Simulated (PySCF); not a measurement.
System: C₇H₁₂ (SMILES C#CCCC(C)C).

```yaml
atoms:
  - { symbol: C, position_ang: [3.0541, -0.4523, 0.8711] }
  - { symbol: C, position_ang: [2.2900, 0.4459, 0.5931] }
  - { symbol: C, position_ang: [1.3589, 1.5167, 0.2587] }
  - { symbol: C, position_ang: [0.2206, 1.0815, -0.6707] }
  - { symbol: C, position_ang: [-0.6396, -0.0740, -0.1576] }
  - { symbol: C, position_ang: [-1.6878, -0.4495, -1.1990] }
  - { symbol: C, position_ang: [-1.2893, 0.2346, 1.1867] }
  - { symbol: H, position_ang: [3.7354, -1.2450, 1.1177] }
  - { symbol: H, position_ang: [0.9484, 1.9325, 1.1945] }
  - { symbol: H, position_ang: [1.9194, 2.3409, -0.2138] }
  - { symbol: H, position_ang: [0.6504, 0.7985, -1.6460] }
  - { symbol: H, position_ang: [-0.4227, 1.9599, -0.8568] }
  - { symbol: H, position_ang: [0.0294, -0.9426, -0.0176] }
  - { symbol: H, position_ang: [-2.3838, 0.3875, -1.3774] }
  - { symbol: H, position_ang: [-1.2233, -0.7073, -2.1637] }
  - { symbol: H, position_ang: [-2.2860, -1.3140, -0.8721] }
  - { symbol: H, position_ang: [-1.9307, 1.1301, 1.1206] }
  - { symbol: H, position_ang: [-0.5436, 0.4084, 1.9772] }
  - { symbol: H, position_ang: [-1.9228, -0.6028, 1.5174] }
```

Geometry: PBE0-D3(BJ)/def2-SVP.

Theory: PBE0/pcSseg-1, SCF density, gas phase, non-relativistic in PySCF 2.14.0.

### Predict the electron density and electron localisation function between the atoms.

C–C (1.21 Å): ρ is about 2.7 e/Å³ halfway; the ELF peaks at about 0.85 between the atoms; a multiple bond.
C–H (1.07 Å): ρ is about 2 e/Å³ halfway; the ELF climbs to about 1 towards the hydrogen, as it does in any bond to H (an ordinary covalent bond to hydrogen).

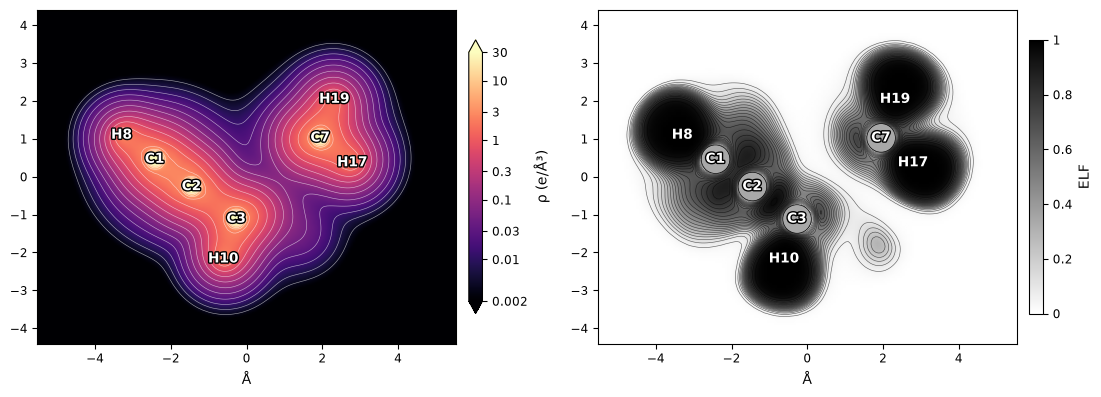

Computed electron density and electron localisation function on the plane of atoms C2, C3 and H10, in this order. Grey discs cover the atomic cores in the ELF map. 

Timing: the PBE0/pcSseg-1 NMR shielding run behind this (19 atoms in its input) took 21 s (wall time) on one thread of Intel Xeon 6975P-C, with a peak memory of 1 GiB. The host was shared with other jobs, which can slow a run.
